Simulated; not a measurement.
## Molecular dynamics, with input and output: C$_{3}$H$_{12}$GaN (part 4 of 4)

The same run, continued: C$_{3}$H$_{12}$GaN, SMILES C[NH2+][GaH-]([CH3])[CH3]; RKS r2SCAN/def2-SVP. The geometry comes from this level: PBE0-D4/def2-TZVP.

Geometry of the input (Å):
```
C  0.6517  1.4337  -1.1936
N  1.1803  0.8729  0.0521
Ga -0.0071  -0.7126  0.9122
C  0.0618  -2.0421  -0.5717
C  -1.7171  0.2639  1.2230
H  1.2787  2.2325  -1.5983
H  0.5693  0.6366  -1.9318
H  -0.3481  1.8250  -1.0075
H  1.2647  1.5912  0.7629
H  2.1107  0.4952  -0.0894
H  0.9307  -0.9714  2.1744
H  -0.3667  -2.9923  -0.2402
H  1.0861  -2.2537  -0.8933
H  -0.5116  -1.7214  -1.4461
H  -2.2326  0.5098  0.2902
H  -2.3992  -0.3578  1.8100
H  -1.5707  1.1900  1.7871
```

### Trajectory as extended XYZ, continued
```
17
Properties=species:S:1:pos:R:3:forces:R:3 step=39 time_fs=19.5 energy=-57160.92753 temperature=513.6
C     0.7305    1.5626   -1.1829   -0.4766   3.8188   2.3658
N     1.1002    0.6880   -0.0767    2.0086   1.0854  -0.0786
Ga    0.0123   -0.6675    0.9322    0.1582  -1.0054   0.4601
C     0.0033   -2.0061   -0.5211    1.0375  -2.5258   1.3047
C    -1.7498    0.1038    1.1968    0.7218  -0.5864  -4.1064
H     1.4293    2.5159   -1.3216   -0.9574  -1.9807   0.2654
H     0.6780    1.0386   -2.0789   -0.3517  -1.1657  -1.9765
H    -0.2662    2.0157   -0.8648    0.7924  -0.5546  -0.8800
H     1.3477    1.2792    0.7179    0.1414   0.1975   0.0957
H     1.9924    0.2346   -0.3136   -0.1813  -0.1544   0.1451
H     0.9537   -0.8284    2.2493   -0.1104   0.0311  -0.4850
H    -0.6846   -2.8166   -0.1723   -0.0539   0.2944  -0.1616
H     0.9618   -2.6502   -0.6544   -1.1004   1.2975  -0.2001
H    -0.4234   -1.6676   -1.4516   -0.0184   0.3144  -0.8527
H    -2.1801    0.0857    0.1125    0.3203   0.5156   1.7146
H    -2.2603   -0.6431    1.7011   -1.5324  -1.6858   1.4690
H    -1.8148    1.0191    1.6859   -0.3978   2.1041   0.9204
17
Properties=species:S:1:pos:R:3:forces:R:3 step=40 time_fs=20.0 energy=-57161.04272 temperature=572.7
C     0.7334    1.5669   -1.1792   -0.4701   3.2505   1.7043
N     1.0990    0.6891   -0.0822    2.7106   1.0427   0.4910
Ga    0.0132   -0.6669    0.9326    0.1357  -1.0017   0.5228
C     0.0002   -2.0103   -0.5167    0.8976  -2.1647   1.0859
C    -1.7564    0.1002    1.1931    0.8595  -0.6875  -3.8797
H     1.4278    2.5052   -1.3128   -0.8106  -1.7307   0.2077
H     0.6740    1.0400   -2.0862   -0.3021  -0.8985  -1.5459
H    -0.2574    2.0071   -0.8670    0.5254  -0.3697  -0.7758
H     1.3616    1.2901    0.7236   -0.0094  -0.2779  -0.4562
H     1.9970    0.2157   -0.3270   -0.6804   0.1774   0.3106
H     0.9690   -0.8348    2.2504   -0.1902   0.0641  -0.5564
H    -0.6918   -2.8173   -0.1883   -0.1418   0.1823  -0.0852
H     0.9534   -2.6397   -0.6522   -0.8776   1.1095  -0.2055
H    -0.4136   -1.6556   -1.4512    0.0207   0.2812  -0.7327
H    -2.1863    0.0893    0.1210    0.2357   0.4639   1.4960
H    -2.2565   -0.6477    1.7086   -1.5025  -1.6502   1.4301
H    -1.8117    1.0120    1.6848   -0.4006   2.2094   0.9889
17
Properties=species:S:1:pos:R:3:forces:R:3 step=41 time_fs=20.5 energy=-57161.17221 temperature=638.8
C     0.7363    1.5718   -1.1753   -0.4754   2.4527   0.8747
N     1.0983    0.6904   -0.0877    3.2706   0.9605   0.9883
Ga    0.0142   -0.6663    0.9331    0.1100  -0.9981   0.5705
C    -0.0028   -2.0150   -0.5120    0.6493  -1.6972   0.8018
C    -1.7629    0.0965    1.1886    0.8769  -0.7430  -3.2398
H     1.4243    2.4903   -1.3036   -0.5813  -1.3652   0.1342
H     0.6693    1.0392   -2.0971   -0.2329  -0.5498  -0.9662
H    -0.2474    1.9976   -0.8710    0.1778  -0.1525  -0.6392
H     1.3755    1.3005    0.7282   -0.1433  -0.6750  -0.9012
H     2.0000    0.1972   -0.3397   -1.0670   0.4678   0.4449
H     0.9839   -0.8410    2.2503   -0.2614   0.0954  -0.6132
H    -0.6994   -2.8177   -0.2045   -0.2345   0.0610  -0.0131
H     0.9429   -2.6265   -0.6504   -0.5623   0.8575  -0.2192
H    -0.4037   -1.6430   -1.4526    0.0814   0.2161  -0.5345
H    -2.1920    0.0941    0.1331    0.1011   0.4079   1.1587
H    -2.2563   -0.6562    1.7194   -1.3225  -1.3842   1.2307
H    -1.8095    1.0102    1.6861   -0.3865   2.0458   0.9223
17
Properties=species:S:1:pos:R:3:forces:R:3 step=42 time_fs=21.0 energy=-57161.27941 temperature=693.5
C     0.7390    1.5772   -1.1711   -0.5143   1.4816  -0.0024
N     1.0982    0.6919   -0.0929    3.6677   0.8428   1.3964
Ga    0.0151   -0.6657    0.9335    0.0784  -0.9944   0.6030
C    -0.0056   -2.0200   -0.5072    0.2984  -1.1463   0.4860
C    -1.7692    0.0927    1.1835    0.8348  -0.7350  -2.2303
H     1.4194    2.4722   -1.2940   -0.2579  -0.8736   0.0434
H     0.6640    1.0370   -2.1103   -0.1497  -0.1794  -0.3418
H    -0.2370    1.9877   -0.8767   -0.2335   0.0864  -0.4787
H     1.3890    1.3092    0.7307   -0.2506  -0.9788  -1.2224
H     2.0004    0.1799   -0.3513   -1.3303   0.7026   0.5422
H     0.9981   -0.8469    2.2486   -0.3234   0.1250  -0.6555
H    -0.7075   -2.8179   -0.2207   -0.3213  -0.0582   0.0499
H     0.9311   -2.6113   -0.6492   -0.1574   0.5466  -0.2429
H    -0.3936   -1.6298   -1.4552    0.1498   0.1259  -0.2846
H    -2.1975    0.0998    0.1479   -0.0875   0.3515   0.6995
H    -2.2593   -0.6680    1.7332   -1.0391  -0.9482   0.9026
H    -1.8082    1.0132    1.6896   -0.3641   1.6516   0.7357
17
Properties=species:S:1:pos:R:3:forces:R:3 step=43 time_fs=21.5 energy=-57161.32940 temperature=719.3
C     0.7417    1.5829   -1.1669   -0.6155   0.3962  -0.8264
N     1.0987    0.6935   -0.0980    3.8984   0.6993   1.7118
Ga    0.0161   -0.6652    0.9340    0.0389  -0.9903   0.6205
C    -0.0084   -2.0252   -0.5023   -0.1388  -0.5479   0.1726
C    -1.7753    0.0887    1.1779    0.7985  -0.6642  -0.9544
H     1.4140    2.4520   -1.2843    0.1638  -0.2558  -0.0649
H     0.6584    1.0345   -2.1244   -0.0589   0.1660   0.2443
H    -0.2271    1.9780   -0.8834   -0.6766   0.3314  -0.3068
H     1.4019    1.3155    0.7302   -0.3264  -1.1877  -1.4200
H     1.9976    0.1642   -0.3616   -1.4720   0.8743   0.6005
H     1.0117   -0.8526    2.2454   -0.3759   0.1526  -0.6833
H    -0.7164   -2.8182   -0.2368   -0.3902  -0.1634   0.0995
H     0.9189   -2.5948   -0.6486    0.3219   0.1904  -0.2770
H    -0.3831   -1.6164   -1.4585    0.2126   0.0202  -0.0131
H    -2.2031    0.1063    0.1645   -0.3287   0.2995   0.1298
H    -2.2648   -0.6820    1.7492   -0.7107  -0.4285   0.4988
H    -1.8078    1.0202    1.6949   -0.3405   1.1080   0.4680
17
Properties=species:S:1:pos:R:3:forces:R:3 step=44 time_fs=22.0 energy=-57161.30464 temperature=707.5
C     0.7442    1.5887   -1.1630   -0.8069  -0.7334  -1.5306
N     1.0998    0.6952   -0.1027    3.9659   0.5416   1.9368
Ga    0.0171   -0.6647    0.9346   -0.0103  -0.9854   0.6232
C    -0.0112   -2.0305   -0.4974   -0.6281   0.0504  -0.1110
C    -1.7813    0.0846    1.1721    0.8122  -0.5490   0.4487
H     1.4089    2.4311   -1.2748    0.6702   0.4641  -0.1866
H     0.6526    1.0323   -2.1379    0.0336   0.4583   0.7415
H    -0.2188    1.9692   -0.8909   -1.1034   0.5624  -0.1394
H     1.4141    1.3191    0.7263   -0.3682  -1.3048  -1.5000
H     1.9913    0.1506   -0.3705   -1.4977   0.9779   0.6193
H     1.0243   -0.8579    2.2405   -0.4185   0.1780  -0.6969
H    -0.7263   -2.8189   -0.2527   -0.4297  -0.2434   0.1333
H     0.9074   -2.5778   -0.6486    0.8401  -0.1856  -0.3185
H    -0.3722   -1.6028   -1.4618    0.2594  -0.0901   0.2525
H    -2.2096    0.1136    0.1813   -0.6108   0.2570  -0.5136
H    -2.2719   -0.6972    1.7664   -0.3877   0.0940   0.0748
H    -1.8082    1.0299    1.7013   -0.3199   0.5080   0.1665
17
Properties=species:S:1:pos:R:3:forces:R:3 step=46 time_fs=23.0 energy=-57161.09894 temperature=605.6
C     0.7488    1.5997   -1.1560   -1.4620  -2.7085  -2.4798
N     1.1041    0.6989   -0.1111    3.6198   0.2233   2.1246
Ga    0.0190   -0.6637    0.9357   -0.1404  -0.9717   0.5879
C    -0.0173   -2.0410   -0.4876   -1.5166   1.0207  -0.5460
C    -1.7928    0.0760    1.1611    0.9792  -0.2786   3.0084
H     1.4048    2.3946   -1.2573    1.7151   1.9132  -0.4253
H     0.6415    1.0319   -2.1586    0.2055   0.8431   1.3990
H    -0.2110    1.9559   -0.9065   -1.6664   0.8963   0.1161
H     1.4357    1.3167    0.7079   -0.3399  -1.2730  -1.3247
H     1.9682    0.1305   -0.3839   -1.2192   0.9589   0.5352
H     1.0464   -0.8671    2.2258   -0.4722   0.2213  -0.6817
H    -0.7491   -2.8223   -0.2836   -0.3887  -0.2997   0.1538
H     0.8917   -2.5460   -0.6510    1.7350  -0.8375  -0.3881
H    -0.3483   -1.5767   -1.4661    0.2826  -0.2879   0.6854
H    -2.2276    0.1299    0.2099   -1.1677   0.2070  -1.7075
H    -2.2884   -0.7256    1.8004    0.1259   0.9451  -0.6740
H    -1.8113    1.0515    1.7146   -0.2901  -0.5722  -0.3834
17
Properties=species:S:1:pos:R:3:forces:R:3 step=47 time_fs=23.5 energy=-57161.00616 temperature=559.7
C     0.7506    1.6044   -1.1532   -1.8251  -3.2847  -2.7360
N     1.1073    0.7009   -0.1148    3.2041   0.0758   2.0859
Ga    0.0200   -0.6633    0.9363   -0.2206  -0.9627   0.5518
C    -0.0207   -2.0460   -0.4828   -1.7586   1.2916  -0.7078
C    -1.7982    0.0716    1.1563    1.0474  -0.1482   3.8667
H     1.4083    2.3823   -1.2500    2.0565   2.4036  -0.5086
H     0.6365    1.0345   -2.1643    0.2788   0.9354   1.5607
H    -0.2128    1.9523   -0.9141   -1.6999   0.9680   0.1831
H     1.4453    1.3109    0.6937   -0.2614  -1.1220  -1.0683
H     1.9520    0.1239   -0.3886   -0.9207   0.8230   0.4291
H     1.0558   -0.8710    2.2160   -0.4823   0.2387  -0.6529
H    -0.7620   -2.8250   -0.2984   -0.3048  -0.2734   0.1457
H     0.8897   -2.5327   -0.6536    1.9532  -1.0287  -0.3881
H    -0.3353   -1.5645   -1.4660    0.2565  -0.3620   0.8288
H    -2.2404    0.1388    0.2186   -1.3416   0.1883  -2.0467
H    -2.2964   -0.7369    1.8154    0.2969   1.2325  -0.9563
H    -1.8139    1.0608    1.7201   -0.2784  -0.9752  -0.5872
17
Properties=species:S:1:pos:R:3:forces:R:3 step=48 time_fs=24.0 energy=-57160.97649 temperature=545.2
C     0.7521    1.6085   -1.1510   -2.0939  -3.4334  -2.8723
N     1.1109    0.7028   -0.1181    2.6270  -0.0596   1.9543
Ga    0.0209   -0.6630    0.9369   -0.3097  -0.9524   0.5048
C    -0.0245   -2.0508   -0.4782   -1.7820   1.3867  -0.8494
C    -1.8035    0.0672    1.1524    1.0338  -0.0173   4.3092
H     1.4168    2.3758   -1.2439    2.1372   2.5848  -0.5483
H     0.6323    1.0393   -2.1663    0.3403   0.9647   1.6189
H    -0.2187    1.9510   -0.9212   -1.5434   0.9713   0.2094
H     1.4542    1.3024    0.6770   -0.1329  -0.8774  -0.6957
H     1.9336    0.1193   -0.3923   -0.5232   0.5959   0.2786
H     1.0641   -0.8743    2.2046   -0.4805   0.2529  -0.6100
H    -0.7756   -2.8284   -0.3130   -0.1856  -0.2166   0.1308
H     0.8922   -2.5219   -0.6571    1.9385  -1.0965  -0.3469
H    -0.3217   -1.5532   -1.4639    0.2079  -0.4142   0.9165
H    -2.2565    0.1482    0.2225   -1.3796   0.1568  -2.0990
H    -2.3038   -0.7453    1.8281    0.4127   1.4255  -1.1678
H    -1.8171    1.0678    1.7243   -0.2666  -1.2713  -0.7332
17
Properties=species:S:1:pos:R:3:forces:R:3 step=49 time_fs=24.5 energy=-57161.01663 temperature=565.5
C     0.7532    1.6120   -1.1493   -2.1980  -3.1333  -2.9025
N     1.1151    0.7047   -0.1211    1.9013  -0.1828   1.7281
Ga    0.0219   -0.6626    0.9375   -0.4069  -0.9412   0.4477
C    -0.0287   -2.0553   -0.4737   -1.5760   1.3203  -0.9789
C    -1.8085    0.0628    1.1493    0.9108   0.1242   4.3247
H     1.4304    2.3755   -1.2391    1.9140   2.4224  -0.5421
H     0.6288    1.0464   -2.1644    0.3877   0.9336   1.5774
H    -0.2283    1.9521   -0.9278   -1.2218   0.9155   0.2049
H     1.4629    1.2917    0.6586    0.0496  -0.5412  -0.2105
H     1.9140    0.1162   -0.3953   -0.0436   0.2811   0.0865
H     1.0712   -0.8770    2.1917   -0.4662   0.2635  -0.5528
H    -0.7896   -2.8323   -0.3272   -0.0413  -0.1377   0.1135
H     0.8995   -2.5138   -0.6614    1.6865  -1.0484  -0.2601
H    -0.3076   -1.5429   -1.4597    0.1405  -0.4427   0.9479
H    -2.2759    0.1580    0.2214   -1.2613   0.0996  -1.8525
H    -2.3102   -0.7502    1.8380    0.4784   1.5305  -1.3088
H    -1.8210    1.0718    1.7268   -0.2536  -1.4633  -0.8223
17
Properties=species:S:1:pos:R:3:forces:R:3 step=50 time_fs=25.0 energy=-57161.09772 temperature=606.4
C     0.7539    1.6147   -1.1483   -2.1249  -2.4619  -2.8274
N     1.1195    0.7066   -0.1238    1.0650  -0.2957   1.4148
Ga    0.0228   -0.6623    0.9381   -0.5117  -0.9295   0.3810
C    -0.0332   -2.0595   -0.4695   -1.1795   1.1325  -1.0947
C    -1.8134    0.0584    1.1470    0.6891   0.2819   3.9788
H     1.4485    2.3810   -1.2356    1.4268   1.9748  -0.4998
H     0.6263    1.0558   -2.1587    0.4189   0.8432   1.4356
H    -0.2408    1.9553   -0.9339   -0.7863   0.8162   0.1831
H     1.4716    1.2798    0.6397    0.2835  -0.1287   0.3667
H     1.8942    0.1137   -0.3981    0.4831  -0.1020  -0.1371
H     1.0772   -0.8790    2.1775   -0.4390   0.2704  -0.4814
H    -0.8038   -2.8365   -0.3412    0.1155  -0.0464   0.0976
H     0.9107   -2.5081   -0.6664    1.2437  -0.9151  -0.1344
H    -0.2932   -1.5336   -1.4531    0.0586  -0.4466   0.9242
H    -2.2984    0.1680    0.2159   -1.0032   0.0112  -1.3677
H    -2.3154   -0.7515    1.8448    0.4987   1.5533  -1.3811
H    -1.8255    1.0723    1.7272   -0.2385  -1.5575  -0.8582
```

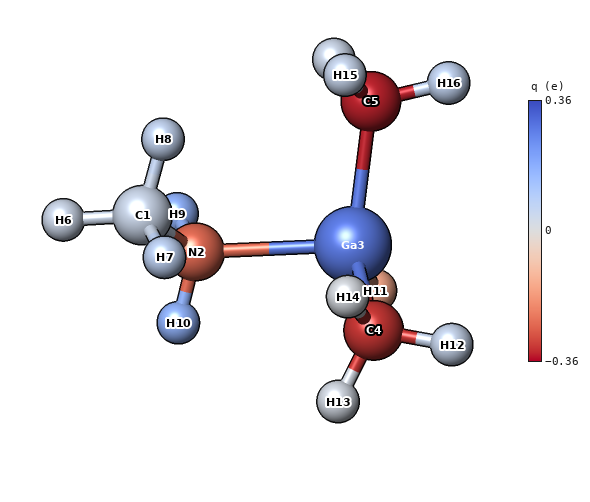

Fig. 1: Mulliken charges, as the colour of each atom (ball-and-stick view, seen at a tilt; atoms are numbered from 1 in the order of the input). By element: C −0.34 to +0.04, N −0.25, Ga +0.28 and H −0.15 to +0.17 e.

### Results in brief

| quantity | value |
| --- | --- |
| outcome | finished |
| mean temperature over the second half | 540 K |
| trajectory | 50 steps, 25 fs |
| ensemble | nvt_nose_hoover |
| temperature in the input | 1000 K |
| time step | 0.5 fs |
| potential energy (last step) | −57161.0977 eV |
| SCF solution under orbital rotations (last step) | stable |
| largest force (length of the vector) (last step) | 4.309 eV/Å |
| dipole moment (last step) | 5.25 D |
| hardware | 8 threads of Arm Neoverse V2, 23 GiB of memory available, shared host |
| wall time | 95 s (CPU time 11 min) |
| peak memory | 0.62 GiB |

### Remarks

So short a trajectory is not equilibrated. The mean temperature stays far from the 1000 K of the thermostat over the second half: the run isn't equilibrated.
